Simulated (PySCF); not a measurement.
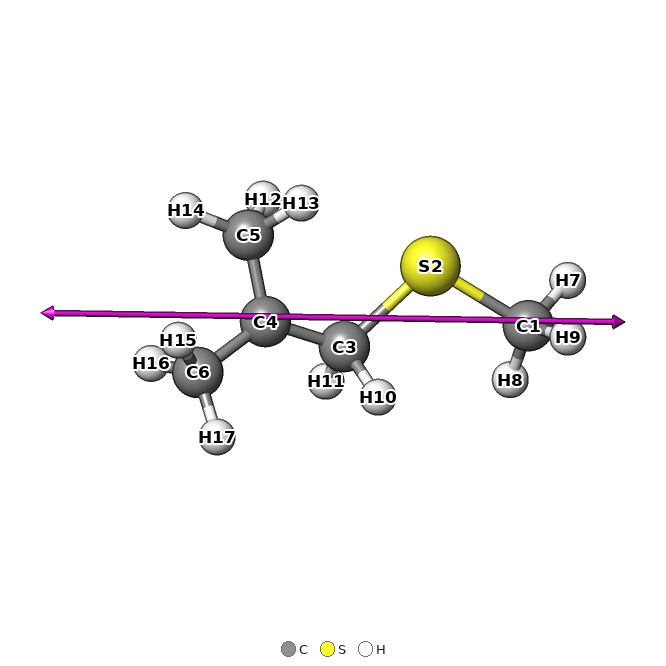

The double arrow shows the direction of the transition dipole to excited singlet state 1 (its length means nothing). Charge +1, singlet. Geometry: a distorted geometry made from a computed GFN2-xTB structure, not a minimum. Method: TDDFT CAM-B3LYP/def2-SVPD, vertical, gas phase, core orbitals frozen in the response (PySCF 2.14.0).

**How is the transition polarised?**

Close to the long direction C1···C6.

**Give its energy, strength and character.**

2.29 eV (540 nm), oscillator strength 0.023, mainly HOMO → LUMO (weight 0.99); transition dipole 1.64 D.

The TDDFT CAM-B3LYP/def2-SVPD run behind this (17 atoms in its input) took 70 s of wall time on one thread of Arm Neoverse N1, with a peak memory of 1 GiB. The host was shared with other jobs.
